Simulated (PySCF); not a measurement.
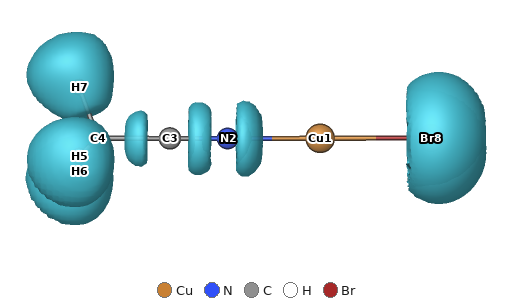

*C$_{2}$H$_{3}$BrCuN (Cu(NCMe)Br). Isosurface of the electron localisation function at 0.8 (cyan), seen from one side. Core shells and regions of very low density are left out.*

Geometry: PBE0-D3(BJ)/def2-SVP.

All numbers below come from B3LYP/def2-SVPD, SCF density, gas phase in PySCF 2.14.0.

```xyz
8

Cu   -0.0120    0.0844   -2.7073
N     0.0150    0.0057   -0.8551
C     0.0269   -0.0279    0.2997
C     0.0376   -0.0728    1.7455
H     0.2946    0.9172    2.1496
H     0.7793   -0.8067    2.0930
H    -0.9555   -0.3641    2.1175
Br   -0.0477    0.1784   -4.9266
```

What do the ELF domains correspond to?

The ELF exceeds this value in one region between bonded C–C atoms (shared pairs), one region between bonded C–N atoms (shared pairs), three regions around hydrogen nuclei, one lobe of the valence shell of N pointing towards Cu and one ring or bowl of non-bonding electrons around Br. Along the contacts the grid gives the following. C–N (1.16 Å): the ELF peaks at about 0.85 between the atoms; a short, multiple covalent bond. C–C (1.45 Å): the ELF peaks at about 0.95 between the atoms; a covalent bond.

The TDDFT B3LYP/def2-SVPD run behind this (8 atoms in its input) took 56 s of wall time on one thread of Arm Neoverse N1, with a peak memory of 0.7 GiB. The host was shared, so the time is rough.
